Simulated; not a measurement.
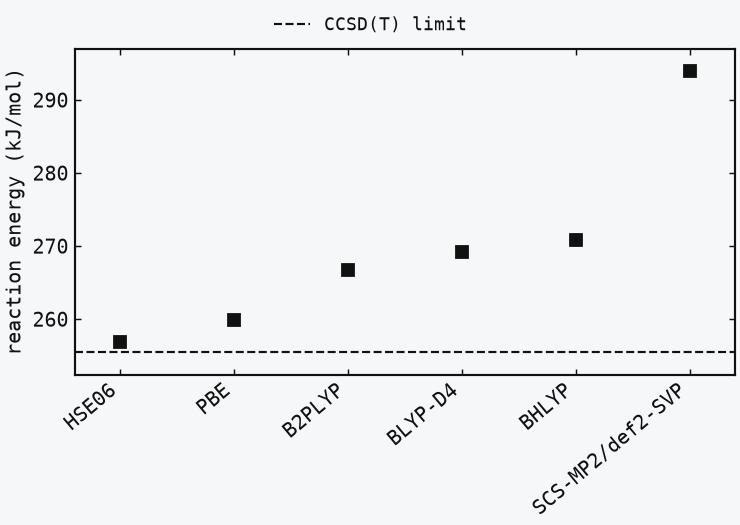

Electronic reaction energy of YHOF₂ ([OH][Y]([F])[F]) + CH₄ (C) → CH₄FOY ([CH3][Y]([OH])[F]) + HF (F) (SMILES in brackets) at several levels (functionals in def2-TZVPP unless a basis is named), isolated molecules at PBE0-D4 triple-zeta geometries, minima by their frequencies, no zero-point or thermal terms. The line is frozen-core CCSD(T) at the basis limit (MP2 extrapolated from triple and quadruple zeta, plus CCSD(T) less MP2 in a smaller set). B2PLYP holds a correlation term that converges slowly with the basis, so part of the distance to the limit is basis error. No dispersion term is added to HSE06, PBE, B2PLYP and BHLYP. The distance of SCS-MP2/def2-SVP to the limit includes basis error. Core potentials past Kr. The limit lies 4.5 kJ/mol from CCSD(T)/def2-TZVPP, so the line itself is uncertain by a part of that.

**Which level comes closest to the line (CCSD(T) limit), and which misses most?**

Closest HSE06 (256.8 kJ/mol), against 255.5 kJ/mol; farthest SCS-MP2/def2-SVP (293.9 kJ/mol).

**What range do the values span, the line included?**

From 255.5 kJ/mol (CCSD(T) limit) to 293.9 kJ/mol (SCS-MP2/def2-SVP).

Note: outer-core shells are correlated without core-valence functions, which makes the correlated values less sure.
